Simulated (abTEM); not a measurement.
# High-resolution microscope picture of ZrB along [110]

ZrB (space group Fm3̄m, No. 225), with a = 4.900 Å. Simulated picture (abTEM, multislice) for a parallel beam of 300 keV electrons through 14 Å of crystal, with a spherical aberration of 10 µm and a 35 mrad aperture. Underfocus counts as positive. On the right, the intensity at the marked columns in five pictures at separate settings of the focus.

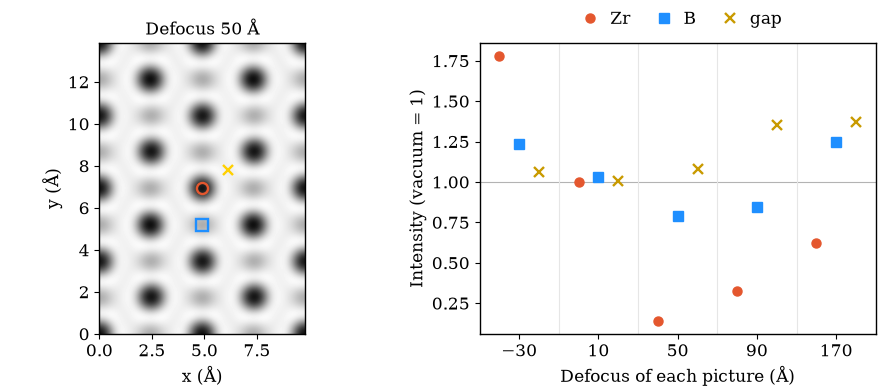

The Zr column is dark at a defocus of 50 Å (0.14 of the vacuum level) and bright at −30 Å (1.78). So a spot's brightness alone doesn't tell whether an atom sits there. In the picture shown, the darkest of these places is the Zr column (0.14) and the brightest the gap (1.08). The structure is taken as given: this run doesn't tell whether it is the form that the compound takes at room conditions.

Run time: 5.8 s on 1 thread of Arm Neoverse V1, shared host (abTEM, HRTEM image, ZrB).
